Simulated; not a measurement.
# In: candidate structures, part 3 of 3

Aim: relax 2 candidate structures of In by the same steps and rank them by energy.

DFT PBE, scalar-relativistic, plane waves, PAW. Earlier steps stand in the parts before.

## 7. Coarse relaxation (candidate B)

File input.yaml:

```yaml
crystal:
  lattice:
    - [0.0, 3.1124791717, 3.1124791717]
    - [3.1124791717, 0.0, 3.1124791717]
    - [3.1124791717, 3.1124791717, 0.0]
  atoms:
    - { symbol: In, position: [0.5, 0.5, 0.5] }
    - { symbol: In, position: [0.75, 0.75, 0.75] }
basis:
  ecutwfc: 420
kpoints:
  mp_grid: { grid: [6, 6, 6] }
hamiltonian:
  xc: pbe
scf:
  occupations: { method: gaussian, width: 0.1 }
  lower_state_search: "off"
output:
  forces: true
  stress: true
  eigenvalues: true
relax:
  adjacent_minimum: "off"
  f_tol: 0.04
  max_steps: 70
  cell: { stress_tol: 0.4 }
```

The program printed:

```text
Warning: RAYON_NUM_THREADS=1 ignored (pool sized by the plan → 1); use --threads N
Engine: dft, aarch64-unknown-linux-gnu
Pseudopotentials: kind: paw
Pseudopotential: In, paw, valence charge 13, recommended cutoff 420 eV (normal), In.paw
Functional definition: PBE
  parameter kappa = 0.804
  parameter beta = 0.06672455060314922
  exchange = pbe_x(kappa = kappa, mu = beta*pi^2/3)
  correlation = pbe_c(beta = beta)
Crystal: 2 atoms, lattice volume = 60.304 Å³
Basis set: ecut = 420 eV, 1243 PW (Γ), exchange–correlation on 60×60×60 points (8 copies of the dense FFT grid, shifted against one another)
Bands: 17, of which v1, the nominal top of the filled ones, is band 13 counted from 1 (12 counted from 0)
Symmetry: 48 space group operations
Space group: Fd-3m (ITA 227), of the structure as read, at distance tolerance 3.9e-5 Å
k-points: 16 of 216
Non-local potential: In, projectors of the file, l = 0: 2, l = 1: 2, l = 2: 2, l = 3: 2
PAW form: soft (Blöchl's): semilocal exchange-correlation on the pseudo side does not see the compensation charge
PAW one-centre angular grid: In, 590 points (default); XC on 64 Gauss nodes
Initial density: superposition of atomic densities (neutral atoms: chi_scale 0, normalization atom), corrected by the library's trained network
Initial wavefunctions: pseudopotential atomic-orbital guess
Functional: x = pbe(κ = 0.804, μ = 0.2195149727645171), c = pbe(β = 0.06672455060314922)
SCF iter   1: F=—  HF=-11194.627660 eV  |F-HF|=—  |Δ(HF+E_count)|=         —  Δρ=1.73e-3  dr2=1.15e-3  ethr=1.77e-3  ⟨swp⟩=5.9  Hψ=1425  notcnv=0
preconditioner: auto → LDOS  [insulator: Δε(μ)=0.108 eV  Ē_g=16.347 eV  σ=0.100 eV  W_gap=0.51  n_scr=14 (ndim 8)  ℏωp=24.4 eV  f_vac=0.017  D(μ)=1.59/eV (n_scr^D=14)  ε∞_Penn≈3.2  β→1.0]
SCF iter   2: F=—  HF=-11194.626419 eV  |F-HF|=—  |Δ(HF+E_count)|=   1.24e-3  Δρ=1.83e-3  dr2=1.48e-3  ethr=4.41e-6  ⟨swp⟩=2.0  Hψ=604  notcnv=0
SCF iter   3: F=—  HF=-11194.625712 eV  |F-HF|=—  |Δ(HF+E_count)|=   7.07e-4  Δρ=2.00e-4  dr2=2.23e-5  ethr=4.41e-6  ⟨swp⟩=2.1  Hψ=459  notcnv=0  defer=1
SCF iter   4: F=—  HF=-11194.625715 eV  |F-HF|=—  |Δ(HF+E_count)|=   2.91e-6  Δρ=3.44e-5  dr2=1.26e-6  ethr=8.57e-8  ⟨swp⟩=2.0  Hψ=470  notcnv=0  defer=1
SCF iter   5: F=—  HF=-11194.625715 eV  |F-HF|=—  |Δ(HF+E_count)|=   2.76e-7  Δρ=2.09e-5  dr2=1.64e-7  ethr=4.83e-9  ⟨swp⟩=2.3  Hψ=356  notcnv=0  defer=1
SCF iter   6: F=-11194.625715 eV  HF=-11194.625715 eV  |F-HF|=1.55e-9  |Δ(HF+E_count)|=   5.83e-8  Δρ=2.11e-6  dr2=1.61e-9  ethr=3.85e-10  ⟨swp⟩=5.7  Hψ=1313  notcnv=0
SCF 1 converged in 6 iterations: F = -11194.625715 eV  dr2 = 1.61e-9
relax step   1: F+E_penalty+E_count = -11194.62571536 eV  Δ(F+E_penalty+E_count) = +0.000e0 eV  max|allowed force component| = 1.388e-17 eV/Å  Δτ_max = 0.0000 Å  P = +9.280 GPa  Ω = 60.304 Å³  (6 SCF iters, dr2 threshold 1.00e-7 eV, accepted)
Crystal: 2 atoms, lattice volume = 69.561 Å³
Basis set: ecut = 420 eV, 1363 PW (Γ), exchange–correlation on 60×60×60 points (8 copies of the dense FFT grid, shifted against one another)
Initial density: handed on by an earlier stage of this run
Initial wavefunctions: those handed on with the density
iter 1 solved again at ethr=3.18e-5 eV; its pass at ethr=3.10e-3 eV (dr2=8.27e-3 eV) is discarded
SCF iter   1: F=—  HF=-11194.943539 eV  |F-HF|=—  |Δ(HF+E_count)|=         —  Δρ=3.35e-3  dr2=8.05e-3  ethr=3.18e-5  ⟨swp⟩=1.1  Hψ=1944  notcnv=0
preconditioner: auto → LDOS  [metal: Δε(μ)=0.058 eV  Ē_g=15.817 eV  σ=0.100 eV  W_gap=0.31  n_scr=14 (ndim 8)  ℏωp=22.7 eV  f_vac=0.052  D(μ)=1.76/eV (n_scr^D=14)  β→1.0]
SCF iter   2: F=—  HF=-11194.944147 eV  |F-HF|=—  |Δ(HF+E_count)|=   6.08e-4  Δρ=2.45e-3  dr2=2.95e-3  ethr=3.10e-5  ⟨swp⟩=2.0  Hψ=525  notcnv=0
SCF iter   3: F=—  HF=-11194.943091 eV  |F-HF|=—  |Δ(HF+E_count)|=   1.06e-3  Δρ=5.01e-4  dr2=1.73e-4  ethr=1.13e-5  ⟨swp⟩=2.0  Hψ=485  notcnv=0
SCF iter   4: F=—  HF=-11194.943101 eV  |F-HF|=—  |Δ(HF+E_count)|=   9.39e-6  Δρ=9.19e-5  dr2=6.07e-6  ethr=6.65e-7  ⟨swp⟩=2.0  Hψ=476  notcnv=0
SCF iter   5: F=-11194.943109 eV  HF=-11194.943109 eV  |F-HF|=7.13e-8  |Δ(HF+E_count)|=   8.40e-6  Δρ=1.01e-5  dr2=1.50e-7  ethr=7.69e-10  ⟨swp⟩=4.8  Hψ=1399  notcnv=0
SCF 2 converged in 5 iterations: F = -11194.943109 eV  dr2 = 1.50e-7
relax step   2: F+E_penalty+E_count = -11194.94310933 eV  Δ(F+E_penalty+E_count) = -3.174e-1 eV  max|allowed force component| = 5.089e-17 eV/Å  Δτ_max = 0.0000 Å  P = +2.812 GPa  Ω = 69.561 Å³  energy of the carried Pulay correction = -2.263e-3 eV  (5 SCF iters, dr2 threshold 2.00e-7 eV, accepted)
Crystal: 2 atoms, lattice volume = 74.523 Å³
Basis set: ecut = 420 eV, 1459 PW (Γ), exchange–correlation on 60×60×60 points (8 copies of the dense FFT grid, shifted against one another)
iter 1 solved again at ethr=4.13e-6 eV; its pass at ethr=3.10e-3 eV (dr2=1.07e-3 eV) is discarded
SCF iter   1: F=—  HF=-11194.999541 eV  |F-HF|=—  |Δ(HF+E_count)|=         —  Δρ=1.46e-3  dr2=1.50e-3  ethr=4.13e-6  ⟨swp⟩=2.0  Hψ=1881  notcnv=0
preconditioner: auto → LDOS  [insulator: Δε(μ)=0.136 eV  Ē_g=15.518 eV  σ=0.100 eV  W_gap=0.53  n_scr=14 (ndim 8)  ℏωp=21.9 eV  f_vac=0.063  D(μ)=1.45/eV (n_scr^D=8)  ε∞_Penn≈3.0  β→1.0]
SCF iter   2: F=—  HF=-11194.999702 eV  |F-HF|=—  |Δ(HF+E_count)|=   1.61e-4  Δρ=9.64e-4  dr2=5.08e-4  ethr=4.13e-6  ⟨swp⟩=2.0  Hψ=478  notcnv=0
SCF iter   3: F=—  HF=-11194.999537 eV  |F-HF|=—  |Δ(HF+E_count)|=   1.65e-4  Δρ=2.60e-4  dr2=4.52e-5  ethr=1.95e-6  ⟨swp⟩=2.0  Hψ=477  notcnv=0
SCF iter   4: F=—  HF=-11194.999529 eV  |F-HF|=—  |Δ(HF+E_count)|=   7.99e-6  Δρ=5.46e-5  dr2=2.43e-6  ethr=1.74e-7  ⟨swp⟩=2.0  Hψ=462  notcnv=0
SCF iter   5: F=-11194.999530 eV  HF=-11194.999530 eV  |F-HF|=1.33e-8  |Δ(HF+E_count)|=   1.30e-6  Δρ=6.53e-6  dr2=5.65e-8  ethr=7.69e-10  ⟨swp⟩=3.8  Hψ=1259  notcnv=0
SCF 3 converged in 5 iterations: F = -11194.999530 eV  dr2 = 5.65e-8
relax step   3: F+E_penalty+E_count = -11194.99952997 eV  Δ(F+E_penalty+E_count) = -5.642e-2 eV  max|allowed force component| = 7.401e-17 eV/Å  Δτ_max = 0.0000 Å  P = +0.897 GPa  Ω = 74.523 Å³  energy of the carried Pulay correction = -3.280e-3 eV  (5 SCF iters, dr2 threshold 2.00e-7 eV, accepted)
Crystal: 2 atoms, lattice volume = 77.099 Å³
iter 1 solved again at ethr=7.10e-7 eV; its pass at ethr=3.10e-3 eV (dr2=1.85e-4 eV) is discarded
SCF iter   1: F=—  HF=-11195.006337 eV  |F-HF|=—  |Δ(HF+E_count)|=         —  Δρ=6.14e-4  dr2=2.58e-4  ethr=7.10e-7  ⟨swp⟩=2.0  Hψ=1852  notcnv=0
preconditioner: auto → LDOS  [insulator: Δε(μ)=0.132 eV  Ē_g=15.386 eV  σ=0.100 eV  W_gap=0.52  n_scr=14 (ndim 8)  ℏωp=21.6 eV  f_vac=0.072  D(μ)=1.53/eV (n_scr^D=14)  ε∞_Penn≈3.0  β→1.0]
SCF iter   2: F=—  HF=-11195.006386 eV  |F-HF|=—  |Δ(HF+E_count)|=   4.89e-5  Δρ=3.58e-4  dr2=8.12e-5  ethr=7.10e-7  ⟨swp⟩=2.0  Hψ=478  notcnv=0
SCF iter   3: F=—  HF=-11195.006364 eV  |F-HF|=—  |Δ(HF+E_count)|=   2.23e-5  Δρ=1.23e-4  dr2=1.02e-5  ethr=3.12e-7  ⟨swp⟩=2.0  Hψ=477  notcnv=0
SCF iter   4: F=—  HF=-11195.006362 eV  |F-HF|=—  |Δ(HF+E_count)|=   1.57e-6  Δρ=2.80e-5  dr2=7.88e-7  ethr=3.92e-8  ⟨swp⟩=2.0  Hψ=451  notcnv=0
SCF iter   5: F=-11195.006362 eV  HF=-11195.006362 eV  |F-HF|=4.49e-9  |Δ(HF+E_count)|=   2.35e-7  Δρ=4.69e-6  dr2=2.76e-8  ethr=7.69e-10  ⟨swp⟩=5.1  Hψ=1128  notcnv=0
SCF 4 converged in 5 iterations: F = -11195.006362 eV  dr2 = 2.76e-8
relax step   4: F+E_penalty+E_count = -11195.00636237 eV  Δ(F+E_penalty+E_count) = -6.832e-3 eV  max|allowed force component| = 9.021e-17 eV/Å  Δτ_max = 0.0000 Å  P = +0.037 GPa  Ω = 77.099 Å³  energy of the carried Pulay correction = -3.765e-3 eV  (5 SCF iters, dr2 threshold 2.00e-7 eV, accepted)
Basis set: ecut = 420 eV, 1459 PW (Γ), exchange–correlation on 64×64×64 points (8 copies of the dense FFT grid, shifted against one another)
Initial wavefunctions: pseudopotential atomic-orbital guess (no wavefunctions were taken with the density)
iter 1 solved again at ethr=5.24e-7 eV; its pass at ethr=3.10e-3 eV (dr2=1.36e-4 eV) is discarded
SCF iter   1: F=—  HF=-11195.008987 eV  |F-HF|=—  |Δ(HF+E_count)|=         —  Δρ=1.29e-4  dr2=1.81e-6  ethr=5.24e-7  ⟨swp⟩=2.0  Hψ=2001  notcnv=0
preconditioner: auto → LDOS  [insulator: Δε(μ)=0.132 eV  Ē_g=15.374 eV  σ=0.100 eV  W_gap=0.52  n_scr=14 (ndim 8)  ℏωp=21.6 eV  f_vac=0.067  D(μ)=1.54/eV (n_scr^D=14)  ε∞_Penn≈3.0  β→1.0]
SCF iter   2: F=—  HF=-11195.009041 eV  |F-HF|=—  |Δ(HF+E_count)|=   5.48e-5  Δρ=4.40e-5  dr2=9.50e-7  ethr=6.97e-9  ⟨swp⟩=2.0  Hψ=481  notcnv=0
SCF iter   3: F=—  HF=-11195.009041 eV  |F-HF|=—  |Δ(HF+E_count)|=   5.26e-7  Δρ=1.13e-5  dr2=5.93e-8  ethr=3.65e-9  ⟨swp⟩=2.0  Hψ=468  notcnv=0
SCF iter   4: F=—  HF=-11195.009041 eV  |F-HF|=—  |Δ(HF+E_count)|=   8.74e-8  Δρ=1.89e-6  dr2=1.50e-9  ethr=2.28e-10  ⟨swp⟩=2.0  Hψ=477  notcnv=0
SCF iter   5: F=-11195.009041 eV  HF=-11195.009041 eV  |F-HF|=3.64e-11  |Δ(HF+E_count)|=   5.15e-9  Δρ=1.91e-7  dr2=1.78e-11  ethr=4.92e-12  ⟨swp⟩=4.5  Hψ=952  notcnv=0
SCF 5 converged in 5 iterations: F = -11195.009041 eV  dr2 = 1.78e-11
relax step   5: F+E_penalty+E_count = -11195.00904091 eV  Δ(F+E_penalty+E_count) = -2.679e-3 eV  max|allowed force component| = 5.782e-17 eV/Å  Δτ_max = 0.0000 Å  P = +0.071 GPa  Ω = 77.099 Å³  stress off target by 7.11e-2 GPa  SCF on the basis re-selected at this cell (its energy is not comparable with the rows above)  (5 SCF iters)
basis re-selected at this cell: Δ(F+E_penalty+E_count) = -2.679e-3 eV, ΔP = +0.034 GPa vs the last step (what re-selecting the basis moved, of the pressure what is left beyond the Pulay correction that the steps carried, after the strain that the cell walked since its last selection, with what the two solves' SCF thresholds leave and, on support functions, any second-order correction that the steps lacked; it is no measure of the basis error at this ecutwfc). The dense FFT grid was sized anew with the basis: this SCF ran on 32×32×32 points, the steps before it on 30×30×30, so part of this shift can come from that change (see relax.cell in the input reference). This SCF's stress stands 7.11e-2 GPa from its target on what of the cell is left free (relax.cell.stress_tol is 4.00e-1 GPa) and its largest allowed force component is 5.78e-17 eV/Å (relax.f_tol is 4.00e-2 eV/Å): within both
SCF converged after 5 iterations
Free energy (F): -11195.009041 eV
Harris-Foulkes:  -11195.009041 eV  (|F-HF|=3.64e-11)
Internal energy: -11195.001357 eV  (E = F + TS)
E sigma→0 (E₀):  -11195.005199 eV
Entropy (-TS):   -0.007684 eV (-3.842 meV/atom)
Fermi energy:    5.373755 eV
--- Per-component energies (eV) ---
  E_band       = -166.876509
  E_kinetic    = 481.753286
  E_local      = -2882.293749  (includes V_loc(G=0)·N_el)
  E_nonlocal   = 731.579472
  E_hartree    = 1149.230723
  E_xc         = -430.536494
  E_vxc        = -198.001335  (∫ρ·V_xc dr)
  E_paw        = -8304.446492  (= ΣΔE_a)
  E_vpaw       = -598.375903  (= ΣTr[D̂ρ^β])
  E_aug_tail   = 0.000052  (compensation charges beyond the density's cutoff)
  E_ewald      = -1940.288155
  E_smearing   = -0.007684  (= −TS)
  E_closure    = -0.000000  (closes the sum)
  Σ components = -11195.009041   (vs F -11195.009041, Δ=0.00e0)
--- Forces (eV/Å), atoms counted from 1 ---
  atom   1  In     0.00000000     0.00000000    -0.00000000
  atom   2  In     0.00000000     0.00000000     0.00000000
  max |Σ_I F_I| component: 1.02e-16 eV/Å
--- Stress (GPa, compression-positive) ---
        0.071081       0.000000       0.000000
        0.000000       0.071081      -0.000000
        0.000000       0.000000       0.071081
  P = ⅓ Tr σ = 0.0711 GPa (0.711 kbar)
--- Band table (eV; the first three rows and the last of 16) ---
  k-point 0: bands = ["-9.2047", "-9.2047", "-9.2047", "-9.1448", "-9.1448", "-8.7690", "-8.7690", "-8.7690", "-8.7316", "-8.7316", "-2.3931", "7.2273", "7.6087", "7.6087", "7.6087", "9.2763", "9.2763"]
  k-point 1: bands = ["-9.2262", "-9.2262", "-9.1984", "-9.1129", "-9.1129", "-8.7949", "-8.7949", "-8.7796", "-8.7109", "-8.7109", "-2.1348", "4.9882", "7.1364", "7.1364", "7.9575", "9.8452", "9.8452"]
  k-point 2: bands = ["-9.2432", "-9.2432", "-9.1854", "-9.0795", "-9.0795", "-8.8177", "-8.8177", "-8.8012", "-8.6942", "-8.6942", "-1.4138", "2.7232", "6.5824", "6.5824", "7.5371", "10.2206", "10.2206"]
  k-point 15: bands = ["-9.2826", "-9.2826", "-9.0691", "-9.0691", "-8.9429", "-8.9429", "-8.8795", "-8.8795", "-8.6458", "-8.6458", "0.6554", "0.6554", "4.4817", "4.4817", "9.2707", "9.2707", "12.2115"]
--- Relaxed structure (4 steps of the walk, 4 accepted, 1 SCFs on fresh bases) ---
  F+E_penalty+E_count = -11195.00904091 eV   max|allowed force component| = 5.782e-17 eV/Å   (the final SCF, on the basis selected at the relaxed cell)
  cell:  # Å, volume = 77.0990 Å³
    - [-2.1400562538161475e-33, 3.37810364430621, 3.37810364430621]
    - [3.37810364430621, 3.35020711162885e-33, 3.37810364430621]
    - [3.37810364430621, 3.37810364430621, -2.420301715625405e-33]
  atoms:
    - { symbol: In, position: [0.5, 0.5, 0.5] }
    - { symbol: In, position: [0.7499999999999999, 0.7499999999999999, 0.7499999999999999] }
```

It took 7 s on 1 thread of an Arm CPU, shared host; peak memory 0.32 GiB.

Relaxation path:

| step | E - E(step 1) (eV/cell) | largest force component (eV/Å) | pressure (GPa) | volume (Å³) |
| --- | --- | --- | --- | --- |
| 1 | 0.0000 | 0.0000 | 9.28 | 60.30 |
| 2 | -0.3174 | 0.0000 | 2.81 | 69.56 |
| 3 | -0.3738 | 0.0000 | 0.90 | 74.52 |
| 4 | -0.3806 | 0.0000 | 0.04 | 77.10 |
| 5 | -0.3833 | 0.0000 | 0.07 | 77.10 |

Step 1 is the start. Step 5 repeats the geometry before it on a plane-wave basis chosen anew for that cell, so its energy need not be comparable with the rows above.

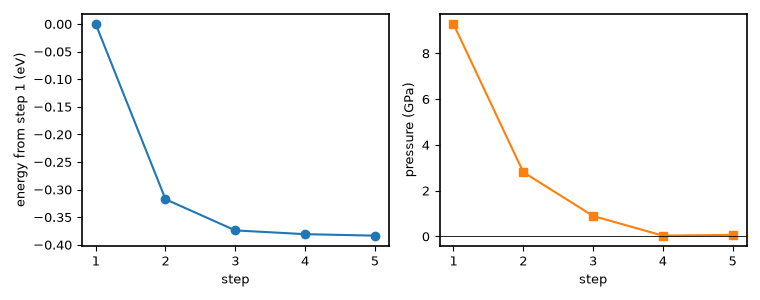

Energy and pressure along the relaxation.

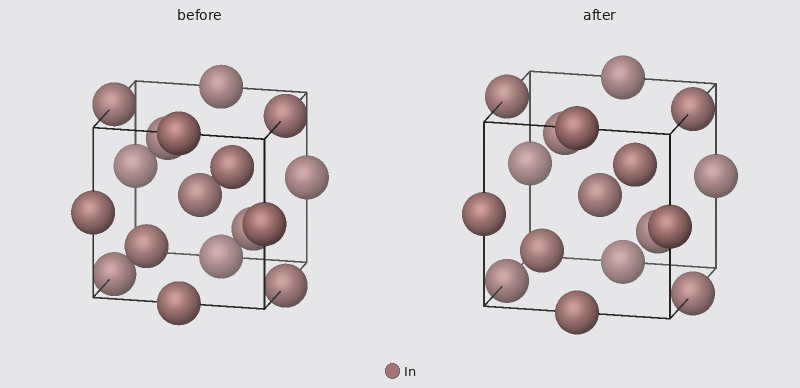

Before and after, at one scale.

Lengths and angles in the start's conventional setting:

|  | before | after | change |
| --- | --- | --- | --- |
| a (Å) | 6.225 | 6.756 | +8.5 % |
| b (Å) | 6.225 | 6.756 | +8.5 % |
| c (Å) | 6.225 | 6.756 | +8.5 % |
| volume (Å³/atom) | 30.15 | 38.55 | +27.8 % |
| shortest distance (Å) | 2.695 | 2.926 | +8.5 % |
| space group (0.01 Å) | Fd-3m | Fd-3m | same |

Forces and stress were held to the start's 48 operations: a distortion of lower symmetry was not tested.

## 8. The relaxation (candidate B)

File input.yaml:

```yaml
crystal:
  lattice:
    - [0.0, 3.3781036443, 3.3781036443]
    - [3.3781036443, 0.0, 3.3781036443]
    - [3.3781036443, 3.3781036443, 0.0]
  atoms:
    - { symbol: In, position: [0.0, 0.0, 0.0] }
    - { symbol: In, position: [0.25, 0.25, 0.25] }
basis:
  ecutwfc: 420
kpoints:
  mp_grid: { grid: [12, 12, 12] }
hamiltonian:
  xc: pbe
scf:
  occupations: { method: gaussian, width: 0.1 }
output:
  forces: true
  stress: true
  eigenvalues: true
relax:
  adjacent_minimum: "off"
  f_tol: 0.01
  max_steps: 80
  cell: { stress_tol: 0.05 }
```

The program printed, cut to the lines that bear on the results:

```text
Warning: RAYON_NUM_THREADS=1 ignored (pool sized by the plan → 1); use --threads N
[...]
[... 3 set-up lines as earlier in the session ...]
[...]
Crystal: 2 atoms, lattice volume = 77.099 Å³
Basis set: ecut = 420 eV, 1459 PW (Γ), exchange–correlation on 64×64×64 points (8 copies of the dense FFT grid, shifted against one another)
[...]
  F+E_penalty+E_count = -11195.01870224 eV   max|allowed force component| = 7.864e-17 eV/Å   (the final SCF, on the basis selected at the relaxed cell)
  cell:  # Å, volume = 76.6322 Å³
    - [-1.019074406579118e-34, 3.371271987212735, 3.371271987212735]
    - [3.371271987212735, 1.273843008223897e-35, 3.371271987212735]
    - [3.371271987212735, 3.371271987212735, -1.2738430082238977e-34]
  atoms:
    - { symbol: In, position: [3.563260166019715e-36, 5.938766943366191e-36, -5.938766943366191e-36] }
    - { symbol: In, position: [0.25, 0.25, 0.25] }
```

It took 21 s on 1 thread of an Arm CPU, shared host; peak memory 0.38 GiB.

Relaxation path:

| step | energy from step 1 (eV/cell) | largest force component (eV/Å) | pressure (GPa) | volume (Å³) |
| --- | --- | --- | --- | --- |
| 1 | 0.0000 | 0.0000 | -0.16 | 77.10 |
| 2 | -0.0004 | 0.0000 | -0.04 | 76.63 |
| 3 | -0.0003 | 0.0000 | -0.04 | 76.63 |

Step 1 is the start. Step 3 repeats the geometry before it on a plane-wave basis chosen anew for that cell, so its energy need not be comparable with the rows above.

Lengths and angles in the start's conventional setting:

|  | before | after | change |
| --- | --- | --- | --- |
| a (Å) | 6.756 | 6.743 | -0.2 % |
| b (Å) | 6.756 | 6.743 | -0.2 % |
| c (Å) | 6.756 | 6.743 | -0.2 % |
| volume (Å³/atom) | 38.55 | 38.32 | -0.6 % |
| shortest distance (Å) | 2.926 | 2.920 | -0.2 % |
| space group (0.01 Å) | Fd-3m | Fd-3m | same |

The run keeps the 48 symmetry operations of the start, so it could not have lowered the symmetry.

## 9. What came out

What follows sums up all 3 parts.

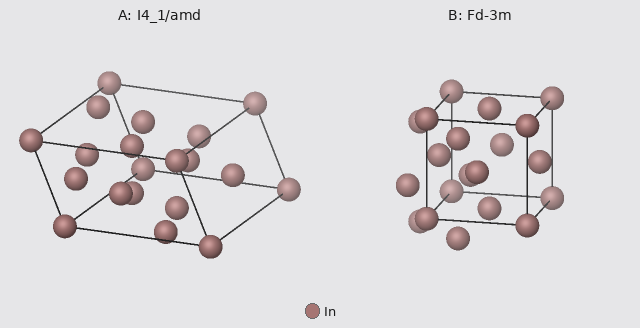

The relaxed structures, one cell each, at one scale.

```
candidate                              start  space group at the end  atoms  volume (Å³/atom)  energy above the lowest (meV/atom)  gap on the mesh (eV)
        A  beta-tin type (I4_1/amd, No. 141)                I4_1/amd      2             28.77                                 0.0                  0.00
        B      diamond type (Fd-3m, No. 227)                   Fd-3m      2             38.32                               271.8                  0.00
```

A (I4_1/amd) is lowest, 272 meV/atom under B. The ranking holds among these candidates alone.
